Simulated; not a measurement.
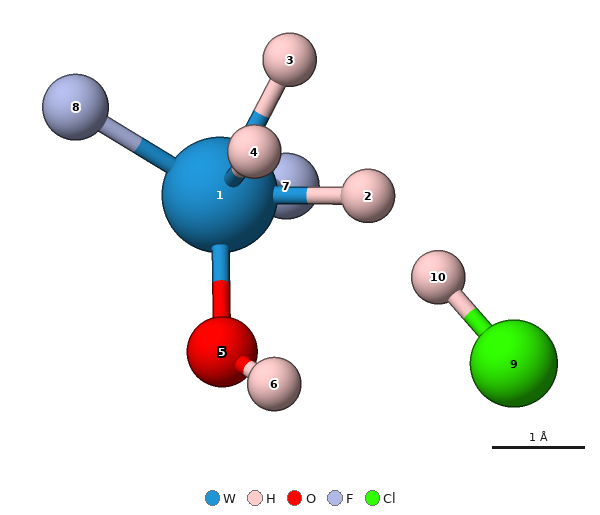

*The input geometry (ball-and-stick view, seen at a tilt; atoms are numbered from 1 in the order of the input). Sticks mark near contacts.*

Bond lengths as drawn: Cl–H 1.30 Å, F–W 1.89 to 1.91 Å, H–O 0.98 Å, H–W 1.68 to 1.69 Å and O–W 1.88 Å.

# Nudged elastic band, with input and output: WH5ClOF2 (part 1 of 2)

- system: WH5ClOF2
- method: RKS PBE-D4/def2-SVP

The run did not end well. It belongs to a series of runs on one base structure; here: band between the two ends.

**Input**
```yaml
crystal:
  periodic: [false, false, false]
  atoms:
    - { symbol: W, position_ang: [-0.280629, -0.158213, -0.430034] }
    - { symbol: H, position_ang: [0.528109, 0.401113, 0.939371] }
    - { symbol: H, position_ang: [1.128905, 0.734667, -0.660075] }
    - { symbol: H, position_ang: [-0.338109, 1.496717, -0.119565] }
    - { symbol: O, position_ang: [-1.746894, -0.213061, 0.740841] }
    - { symbol: H, position_ang: [-1.922298, 0.333651, 1.53125] }
    - { symbol: F, position_ang: [0.923105, -1.632608, -0.241502] }
    - { symbol: F, position_ang: [-0.720438, 0.413122, -2.17832] }
    - { symbol: Cl, position_ang: [1.06104, -2.1187, 2.889288] }
    - { symbol: H, position_ang: [1.34291, -2.105489, 1.616543] }
basis:
  gaussian: { orbitals: def2-SVP }
hamiltonian:
  xc: pbe
  dispersion: d4
neb:
  order_check: false
  images: 5
  f_tol: 0.03
  max_iterations: 60
  optimiser: lbfgs
  climbing: true
  final_atoms:
    - { symbol: W, position_ang: [0.10444662, -0.14287324, -0.50972354] }
    - { symbol: H, position_ang: [-0.13652955, -0.86380665, 3.26211654] }
    - { symbol: H, position_ang: [1.18882828, 0.99952996, -1.17643505] }
    - { symbol: H, position_ang: [0.57544377, 1.27513576, 0.31314631] }
    - { symbol: O, position_ang: [-1.33124606, 0.32093826, 0.64236395] }
    - { symbol: H, position_ang: [-1.92672637, -0.46653931, 0.7006193] }
    - { symbol: F, position_ang: [-0.43359114, -1.99684955, -0.36229214] }
    - { symbol: F, position_ang: [-0.70827255, 0.12044093, -2.16615022] }
    - { symbol: Cl, position_ang: [2.11411386, -0.89336197, 0.30335213] }
    - { symbol: H, position_ang: [0.52923412, -1.20141519, 3.08079971] }
  initial_path:
    images:
      - { positions_ang: [[-0.280629, -0.158213, -0.430034], [0.528109, 0.401113, 0.939371], [1.128905, 0.734667, -0.660075], [-0.338109, 1.496717, -0.119565], [-1.746894, -0.213061, 0.740841], [-1.922298, 0.333651, 1.53125], [0.923105, -1.632608, -0.241502], [-0.720438, 0.413122, -2.17832], [1.06104, -2.1187, 2.889288], [1.34291, -2.105489, 1.616543]] }
      - { positions_ang: [[-0.21145597, -0.1154903, -0.29119203], [0.45611201, 0.30664055, 1.2978998], [1.29151848, 0.46587034, -0.55051489], [-0.2437248, 1.55949878, -0.12700106], [-1.82429918, -0.13638598, 0.6089068], [-1.99353585, 0.21128258, 1.46801034], [0.58452484, -1.71333278, -0.11948166], [-0.61942391, 0.22138681, -2.06100928], [1.30611516, -2.03051524, 2.13615883], [1.22987021, -1.61775576, 1.72602014]] }
      - { positions_ang: [[-0.14228294, -0.07276761, -0.15235005], [0.38411502, 0.2121681, 1.65642859], [1.45413196, 0.19707369, -0.44095477], [-0.1493406, 1.62228056, -0.13443711], [-1.90170435, -0.05971096, 0.4769726], [-2.0647737, 0.08891417, 1.40477068], [0.24594468, -1.79405757, 0.00253868], [-0.51840982, 0.02965161, -1.94369857], [1.55119032, -1.94233048, 1.38302966], [1.11683043, -1.13002251, 1.83549729]] }
      - { positions_ang: [[-0.0731099, -0.03004491, -0.01350808], [0.31211803, 0.11769566, 2.01495739], [1.61674544, -0.07172297, -0.33139466], [-0.05495639, 1.68506233, -0.14187317], [-1.97910953, 0.01696407, 0.3450384], [-2.13601155, -0.03345425, 1.34153102], [-0.09263548, -1.87478235, 0.12455902], [-0.41739574, -0.16208358, -1.82638785], [1.79626548, -1.85414573, 0.62990049], [1.00379064, -0.64228927, 1.94497443]] }
      - { positions_ang: [[-0.01392439, -0.06765435, -0.17891324], [0.16256884, -0.20947178, 2.43067711], [1.47410638, 0.28536134, -0.61307479], [0.155177, 1.54842014, 0.00979999], [-1.76315504, 0.1182888, 0.44414692], [-2.06624982, -0.17781594, 1.12789378], [-0.20628737, -1.91547142, -0.0377247], [-0.51435467, -0.06790874, -1.93964197], [1.90221494, -1.53388448, 0.52105104], [0.84560514, -0.82866458, 2.32358286]] }
      - { positions_ang: [[0.04526111, -0.10526379, -0.34431839], [0.01301965, -0.53663922, 2.84639682], [1.33146733, 0.64244565, -0.89475492], [0.36531039, 1.41177795, 0.16147315], [-1.54720055, 0.21961353, 0.54325544], [-1.9964881, -0.32217762, 0.91425654], [-0.31993926, -1.95616049, -0.20000842], [-0.61131361, 0.02626609, -2.0528961], [2.0081644, -1.21362322, 0.41220159], [0.68741963, -1.01503988, 2.70219128]] }
      - { positions_ang: [[0.10444662, -0.14287324, -0.50972354], [-0.13652955, -0.86380665, 3.26211654], [1.18882828, 0.99952996, -1.17643505], [0.57544377, 1.27513576, 0.31314631], [-1.33124606, 0.32093826, 0.64236395], [-1.92672637, -0.46653931, 0.7006193], [-0.43359114, -1.99684955, -0.36229214], [-0.70827255, 0.12044093, -2.16615022], [2.11411386, -0.89336197, 0.30335213], [0.52923412, -1.20141519, 3.08079971]] }
```

Machine: 4 threads of Arm Neoverse V2, 24 GiB of memory available, shared host.

Run as:
```bash
dft run input.yaml --threads 4 --pin off --max-ram 5120MiB --backend cpu --events-out ev --progress --plain --runs-dir out
```

**Output**
```
Engine: dft, aarch64-unknown-linux-gnu
Functional definition: PBE
  parameter kappa = 0.804
  parameter beta = 0.06672455060314922
  exchange = pbe_x(kappa = kappa, mu = beta*pi^2/3)
  correlation = pbe_c(beta = beta)
1231 factors; their error is unknown
mean field evaluation 1: about -21883.3335 eV, gradient 6.9e1 eV
mean field evaluation 2: about -21766.5712 eV, gradient 2.4e2 eV
mean field evaluation 4: about -21890.8076 eV, gradient 2.5e1 eV
mean field evaluation 8: about -21891.8995 eV, gradient 3.7e-1 eV
mean field evaluation 16: about -21891.8324 eV, gradient 6.3e-4 eV
mean field -21891.83235627 eV, -804.5100002761 hartree, gradient 1.7e-5 eV, S^2 0.000000; 0 other end points of the search recorded, 0 dependent functions left out
the calculation of the forces begins
reference -21891.83242286 eV, -804.5100027230 hartree; 31, 31 occupied and 86, 86 virtual orbitals, 1231 factors
1231 factors; their error is unknown
mean field evaluation 32: about -21892.3568 eV, gradient 2.0e-1 eV
mean field -21892.28926527 eV, -804.5267913719 hartree, gradient 1.9e-5 eV, S^2 0.000000; 0 other end points of the search recorded, 0 dependent functions left out
[... from here on the field's lines of each further geometry are left out, up to the last ...]
NEB iter   1: max|band force component| = 1.845e2 eV/Å  barrier→ = 41.4020 eV  barrier← = 41.8766 eV  Δτ_max = 0.2000 Å  (485 SCF iters)
NEB iter   2: max|band force component| = 2.520e1 eV/Å  barrier→ = 7.1249 eV  barrier← = 7.5995 eV  Δτ_max = 0.0317 Å  (181 SCF iters)
NEB iter   3: max|band force component| = 1.805e1 eV/Å  barrier→ = 6.5048 eV  barrier← = 6.9794 eV  Δτ_max = 0.1089 Å  (176 SCF iters)
NEB iter   4: max|band force component| = 6.495e0 eV/Å  barrier→ = 5.5696 eV  barrier← = 6.0442 eV  Δτ_max = 0.1028 Å  (209 SCF iters)
NEB iter   5: max|band force component| = 3.550e0 eV/Å  barrier→ = 4.5195 eV  barrier← = 4.9941 eV  Δτ_max = 0.1333 Å  (211 SCF iters)
NEB iter   6: max|band force component| = 2.062e0 eV/Å  barrier→ = 3.2173 eV  barrier← = 3.6919 eV  Δτ_max = 0.1717 Å  (203 SCF iters)
NEB iter   7: max|band force component| = 3.047e0 eV/Å  barrier→ = 2.2966 eV  barrier← = 2.7712 eV  Δτ_max = 0.0515 Å  (200 SCF iters)
NEB iter   8: max|band force component| = 2.471e0 eV/Å  barrier→ = 2.1420 eV  barrier← = 2.6166 eV  Δτ_max = 0.0554 Å  (191 SCF iters)
NEB iter   9: max|band force component| = 2.351e0 eV/Å  barrier→ = 2.0387 eV  barrier← = 2.5133 eV  Δτ_max = 0.1751 Å  (167 SCF iters)
NEB iter  10: max|band force component| = 9.929e0 eV/Å  barrier→ = 1.6177 eV  barrier← = 2.0923 eV  Δτ_max = 0.1744 Å  (190 SCF iters)
NEB iter  11: max|band force component| = 1.952e0 eV/Å  barrier→ = 1.5655 eV  barrier← = 2.0401 eV  Δτ_max = 0.0232 Å  (184 SCF iters)
NEB iter  12: max|band force component| = 1.293e0 eV/Å  barrier→ = 1.5309 eV  barrier← = 2.0055 eV  Δτ_max = 0.0646 Å  (170 SCF iters)
NEB iter  13: max|band force component| = 1.989e0 eV/Å  barrier→ = 1.4291 eV  barrier← = 1.9037 eV  Δτ_max = 0.0320 Å  (166 SCF iters)
NEB iter  14: max|band force component| = 1.556e0 eV/Å  barrier→ = 1.3863 eV  barrier← = 1.8609 eV  Δτ_max = 0.0113 Å  (178 SCF iters)
NEB iter  15: max|band force component| = 1.428e0 eV/Å  barrier→ = 1.3433 eV  barrier← = 1.8179 eV  Δτ_max = 0.2000 Å  (172 SCF iters)
NEB iter  16: max|band force component| = 2.373e0 eV/Å  barrier→ = 0.8375 eV  barrier← = 1.3121 eV  Δτ_max = 0.0403 Å  (195 SCF iters)
NEB iter  17: max|band force component| = 8.890e-1 eV/Å  barrier→ = 0.7206 eV  barrier← = 1.1952 eV  Δτ_max = 0.0244 Å  (169 SCF iters)
NEB iter  18: max|band force component| = 9.462e-1 eV/Å  barrier→ = 0.6841 eV  barrier← = 1.1587 eV  Δτ_max = 0.0172 Å  (171 SCF iters)
NEB iter  19: max|band force component| = 7.115e-1 eV/Å  barrier→ = 0.6498 eV  barrier← = 1.1244 eV  Δτ_max = 0.0264 Å  (173 SCF iters)
NEB iter  20: max|band force component| = 1.420e0 eV/Å  barrier→ = 0.6012 eV  barrier← = 1.0758 eV  Δτ_max = 0.0247 Å  (170 SCF iters)
NEB iter  21: max|band force component| = 6.870e-1 eV/Å  barrier→ = 0.5590 eV  barrier← = 1.0336 eV  Δτ_max = 0.0122 Å  (173 SCF iters)
NEB iter  22: max|band force component| = 7.966e-1 eV/Å  barrier→ = 0.5377 eV  barrier← = 1.0123 eV  Δτ_max = 0.0141 Å  (174 SCF iters)
NEB iter  23: max|band force component| = 5.994e-1 eV/Å  barrier→ = 0.5157 eV  barrier← = 0.9903 eV  Δτ_max = 0.0177 Å  (172 SCF iters)
NEB iter  24: max|band force component| = 9.662e-1 eV/Å  barrier→ = 0.5061 eV  barrier← = 0.9807 eV  Δτ_max = 0.0176 Å  (170 SCF iters)
NEB iter  25: max|band force component| = 5.252e-1 eV/Å  barrier→ = 0.5044 eV  barrier← = 0.9790 eV  Δτ_max = 0.0111 Å  (173 SCF iters)
NEB iter  26: max|band force component| = 7.287e-1 eV/Å  barrier→ = 0.5029 eV  barrier← = 0.9775 eV  Δτ_max = 0.0134 Å  (174 SCF iters)
NEB iter  27: max|band force component| = 5.421e-1 eV/Å  barrier→ = 0.5007 eV  barrier← = 0.9753 eV  Δτ_max = 0.0125 Å  (173 SCF iters)
NEB iter  28: max|band force component| = 8.094e-1 eV/Å  barrier→ = 0.4978 eV  barrier← = 0.9724 eV  Δτ_max = 0.0148 Å  (174 SCF iters)
NEB iter  29: max|band force component| = 4.920e-1 eV/Å  barrier→ = 0.4950 eV  barrier← = 0.9696 eV  CI = image 2  Δτ_max = 0.0081 Å  (173 SCF iters)
NEB iter  30: max|band force component| = 5.274e-1 eV/Å  barrier→ = 0.5055 eV  barrier← = 0.9801 eV  CI = image 2  Δτ_max = 0.0090 Å  (173 SCF iters)
NEB iter  31: max|band force component| = 5.572e-1 eV/Å  barrier→ = 0.5162 eV  barrier← = 0.9908 eV  CI = image 2  Δτ_max = 0.0096 Å  (174 SCF iters)
NEB iter  32: max|band force component| = 5.728e-1 eV/Å  barrier→ = 0.5270 eV  barrier← = 1.0016 eV  CI = image 2  Δτ_max = 0.0100 Å  (173 SCF iters)
NEB iter  33: max|band force component| = 5.889e-1 eV/Å  barrier→ = 0.5376 eV  barrier← = 1.0122 eV  CI = image 2  Δτ_max = 0.0104 Å  (173 SCF iters)
NEB iter  34: max|band force component| = 5.993e-1 eV/Å  barrier→ = 0.5481 eV  barrier← = 1.0227 eV  CI = image 2  Δτ_max = 0.0107 Å  (174 SCF iters)
NEB iter  35: max|band force component| = 6.090e-1 eV/Å  barrier→ = 0.5584 eV  barrier← = 1.0330 eV  CI = image 2  Δτ_max = 0.0109 Å  (173 SCF iters)
NEB iter  36: max|band force component| = 6.162e-1 eV/Å  barrier→ = 0.5686 eV  barrier← = 1.0432 eV  CI = image 2  Δτ_max = 0.0112 Å  (173 SCF iters)
NEB iter  37: max|band force component| = 6.224e-1 eV/Å  barrier→ = 0.5787 eV  barrier← = 1.0532 eV  CI = image 2  Δτ_max = 0.0114 Å  (174 SCF iters)
NEB iter  38: max|band force component| = 6.272e-1 eV/Å  barrier→ = 0.5885 eV  barrier← = 1.0631 eV  CI = image 2  Δτ_max = 0.0115 Å  (173 SCF iters)
NEB iter  39: max|band force component| = 6.313e-1 eV/Å  barrier→ = 0.5982 eV  barrier← = 1.0728 eV  CI = image 2  Δτ_max = 0.0117 Å  (173 SCF iters)
NEB iter  40: max|band force component| = 6.346e-1 eV/Å  barrier→ = 0.6077 eV  barrier← = 1.0823 eV  CI = image 2  Δτ_max = 0.0118 Å  (173 SCF iters)
NEB iter  41: max|band force component| = 6.376e-1 eV/Å  barrier→ = 0.6171 eV  barrier← = 1.0917 eV  CI = image 2  Δτ_max = 0.0119 Å  (174 SCF iters)
NEB iter  42: max|band force component| = 6.401e-1 eV/Å  barrier→ = 0.6263 eV  barrier← = 1.1009 eV  CI = image 2  Δτ_max = 0.0120 Å  (173 SCF iters)
NEB iter  43: max|band force component| = 6.426e-1 eV/Å  barrier→ = 0.6354 eV  barrier← = 1.1100 eV  CI = image 2  Δτ_max = 0.0121 Å  (173 SCF iters)
NEB iter  44: max|band force component| = 6.449e-1 eV/Å  barrier→ = 0.6444 eV  barrier← = 1.1190 eV  CI = image 2  Δτ_max = 0.0122 Å  (173 SCF iters)
NEB iter  45: max|band force component| = 6.472e-1 eV/Å  barrier→ = 0.6534 eV  barrier← = 1.1280 eV  CI = image 2  Δτ_max = 0.0123 Å  (174 SCF iters)
NEB iter  46: max|band force component| = 6.496e-1 eV/Å  barrier→ = 0.6623 eV  barrier← = 1.1369 eV  CI = image 2  Δτ_max = 0.0124 Å  (175 SCF iters)
NEB iter  47: max|band force component| = 6.520e-1 eV/Å  barrier→ = 0.6711 eV  barrier← = 1.1457 eV  CI = image 2  Δτ_max = 0.0124 Å  (175 SCF iters)
NEB iter  48: max|band force component| = 6.545e-1 eV/Å  barrier→ = 0.6800 eV  barrier← = 1.1546 eV  CI = image 2  Δτ_max = 0.0125 Å  (174 SCF iters)
NEB iter  49: max|band force component| = 6.572e-1 eV/Å  barrier→ = 0.6889 eV  barrier← = 1.1635 eV  CI = image 2  Δτ_max = 0.0126 Å  (174 SCF iters)
NEB iter  50: max|band force component| = 6.600e-1 eV/Å  barrier→ = 0.6978 eV  barrier← = 1.1724 eV  CI = image 2  Δτ_max = 0.0126 Å  (175 SCF iters)
NEB iter  51: max|band force component| = 6.628e-1 eV/Å  barrier→ = 0.7068 eV  barrier← = 1.1814 eV  CI = image 2  Δτ_max = 0.0126 Å  (175 SCF iters)
NEB iter  52: max|band force component| = 6.659e-1 eV/Å  barrier→ = 0.7159 eV  barrier← = 1.1905 eV  CI = image 2  Δτ_max = 0.0127 Å  (176 SCF iters)
NEB iter  53: max|band force component| = 6.690e-1 eV/Å  barrier→ = 0.7251 eV  barrier← = 1.1997 eV  CI = image 2  Δτ_max = 0.0127 Å  (176 SCF iters)
NEB iter  54: max|band force component| = 6.722e-1 eV/Å  barrier→ = 0.7344 eV  barrier← = 1.2089 eV  CI = image 2  Δτ_max = 0.0128 Å  (175 SCF iters)
NEB iter  55: max|band force component| = 6.756e-1 eV/Å  barrier→ = 0.7438 eV  barrier← = 1.2184 eV  CI = image 2  Δτ_max = 0.0128 Å  (177 SCF iters)
NEB iter  56: max|band force component| = 6.789e-1 eV/Å  barrier→ = 0.7533 eV  barrier← = 1.2279 eV  CI = image 2  Δτ_max = 0.0128 Å  (177 SCF iters)
NEB iter  57: max|band force component| = 6.824e-1 eV/Å  barrier→ = 0.7631 eV  barrier← = 1.2377 eV  CI = image 2  Δτ_max = 0.0128 Å  (177 SCF iters)
NEB iter  58: max|band force component| = 6.858e-1 eV/Å  barrier→ = 0.7730 eV  barrier← = 1.2476 eV  CI = image 2  Δτ_max = 0.0129 Å  (176 SCF iters)
NEB iter  59: max|band force component| = 6.893e-1 eV/Å  barrier→ = 0.7830 eV  barrier← = 1.2576 eV  CI = image 2  Δτ_max = 0.0129 Å  (176 SCF iters)
the calculation of the forces begins
reference -21891.60300106 eV, -804.5015716274 hartree; 31, 31 occupied and 86, 86 virtual orbitals, 1231 factors
these checks for a lower state are left out or cut short: starts, cluster_reference, orbital_swaps, neighbouring_geometries, increment
1231 factors; their error is unknown
mean field -21892.04584630 eV, -804.5178458898 hartree, gradient 1.9e-5 eV, S^2 0.000000; 0 other end points of the search recorded, 0 dependent functions left out
the calculation of the forces begins
reference -21892.04591595 eV, -804.5178484493 hartree; 31, 31 occupied and 86, 86 virtual orbitals, 1231 factors
NEB iter  60: max|band force component| = 6.927e-1 eV/Å  barrier→ = 0.7933 eV  barrier← = 1.2679 eV  CI = image 2  Δτ_max = 0.0129 Å  (176 SCF iters)
```

Time and hardware: the PBE-D4/def2-SVP path search behind this (10 atoms in its input) lasted 6.6 min of wall time on 4 threads of Arm Neoverse V2. The machine was shared, and the program was a development build.
